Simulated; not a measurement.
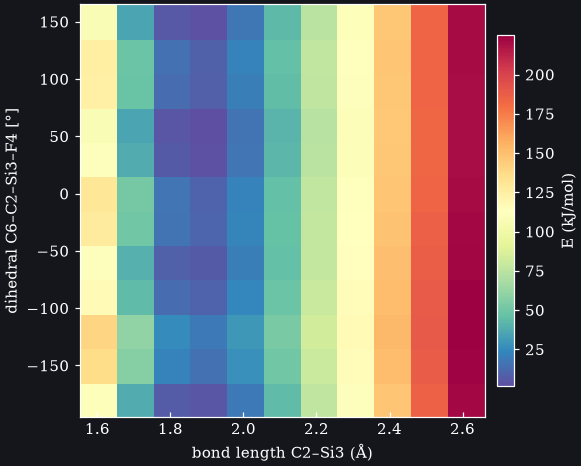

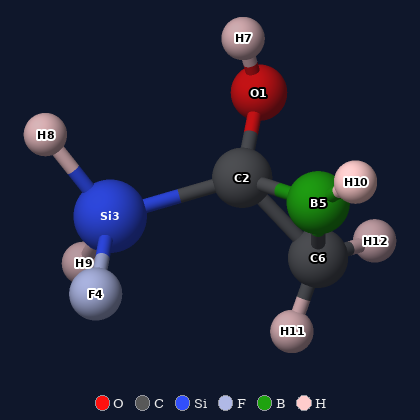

Energy landscape of C2H6BFOSi, SMILES OC1([SiH2]F)BC1. Coordinates scanned: (1) bond length C2–Si3; (2) dihedral C6–C2–Si3–F4. Nothing is relaxed (all other coordinates rigid). The scan uses an 11 × 12 grid. Energies: kJ/mol, counted from the relaxed molecule at the same level. Energies and slopes of some neighbouring points disagree (a jump in structure or state, or too coarse a mesh). The calculation used RHF/def2-SVP.

In the figure: one coloured cell a grid point. The second picture is the structure at the lowest point.

What does the map say about the system?

The lowest grid point is at bond length C2–Si3 = 1.905 Å, dihedral C6–C2–Si3–F4 = 60°, 1.6 kJ/mol from the relaxed molecule at the same level. Some other grid points that lie below all their computed neighbours, which need not make them true minima: bond length C2–Si3 = 1.905 Å, dihedral C6–C2–Si3–F4 = 150° (1.0 kJ/mol higher); bond length C2–Si3 = 1.905 Å, dihedral C6–C2–Si3–F4 = −60° (4.6 kJ/mol higher). The highest grid point, bond length C2–Si3 = 2.610 Å, dihedral C6–C2–Si3–F4 = −120°, lies 223 kJ/mol above the lowest.

Grid values (kJ/mol):

```csv
"dihedral C6–C2–Si3–F4 ↓, bond length C2–Si3 →",1.603,1.704,1.804,1.905,2.006,2.106,2.207,2.308,2.408,2.509,2.610
150,107,35,6,3,17,43,75,110,147,184,221
120,125,48,15,9,22,46,77,112,148,185,221
90,124,47,14,8,21,45,76,111,147,184,220
60,107,35,5,2,16,41,74,109,146,183,220
30,111,37,7,3,17,42,74,110,146,184,220
0,130,51,17,10,22,46,77,112,148,185,221
−30,128,50,16,11,23,47,78,113,149,186,222
−60,111,39,9,6,21,46,78,113,150,187,223
−90,117,44,13,10,24,48,80,115,152,188,224
−120,140,61,25,18,30,53,83,117,153,189,225
−150,136,57,22,16,27,50,81,115,151,188,224
−180,110,38,7,4,19,44,76,111,148,185,221
```

The input of one point:

```yaml
crystal:
  periodic: [false, false, false]
  atoms:
    - { symbol: O, position_ang: [-0.862689, -0.391248, -1.467453] }
    - { symbol: C, position_ang: [-0.126772, 0.036278, -0.342943] }
    - { symbol: Si, position_ang: [-0.738599, -0.719382, 1.295249] }
    - { symbol: F, position_ang: [-0.12399, 0.149362, 2.513659] }
    - { symbol: B, position_ang: [0.621684, 1.387552, -0.491433] }
    - { symbol: C, position_ang: [1.402295, 0.079724, -0.567667] }
    - { symbol: H, position_ang: [-1.662716, 0.108779, -1.527527] }
    - { symbol: H, position_ang: [-2.205254, -0.649928, 1.41794] }
    - { symbol: H, position_ang: [-0.262969, -2.110253, 1.442716] }
    - { symbol: H, position_ang: [0.557369, 2.564016, -0.63057] }
    - { symbol: H, position_ang: [2.035675, -0.273277, 0.241722] }
    - { symbol: H, position_ang: [1.745771, -0.241787, -1.54814] }
basis:
  gaussian: { orbitals: def2-SVP }
hamiltonian:
  xc: hf
output:
  forces: true
```

Time for the 132 points that were run: 7.6 min on 1 thread of Arm Neoverse V2, with other jobs on the host.
